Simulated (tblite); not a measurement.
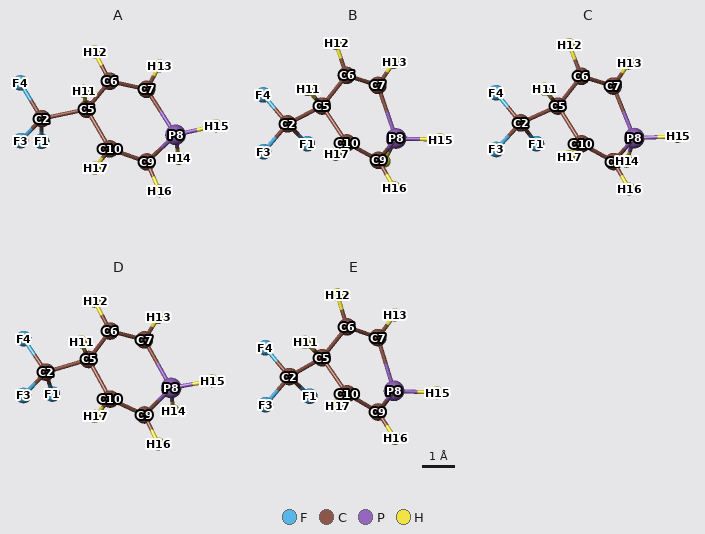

5 geometries from one relaxation of C₆H₇F₃P (charge +1), in shuffled order. Style: ball-and-stick. Shown at a tilt.

Method: GFN2-xTB geometry optimisation, gas phase in tblite. 

### Put them in the order of the run, from the start to the converged end.

A, D, C, B, E. They are steps 0, 45, 50, 53, 69, at +8.08 kcal/mol, +3.45 kcal/mol, +2.89 kcal/mol, +1.50 kcal/mol relative to the last. The atom that moves furthest after the best rigid fit is H14 (1.12 Å). Largest moves by element: H 1.12 Å, F 1.08 Å, P 0.58 Å, C 0.53 Å. Among the contacts that change: P8–H14 1.417 → 1.375 Å, C2–F3 1.360 → 1.322 Å, C7–P8 1.747 → 1.784 Å, P8–H15 1.402 → 1.378 Å. Bond angles that change, for instance: C2–C5–C10 111.7° → 106.5°, P8–C9–C10 124.1° → 119.2°, C6–C5–H11 106.1° → 110.9°. Among other motions, torsion angles change about C5–C6 by about 40°, C5–C10 by about 40°. The energy falls by 8.08 kcal/mol in 69 geometry steps. Cost: 1.6 s on 1 thread of Intel(R) Xeon(R) Processor @ 2.50GHz (shared host).
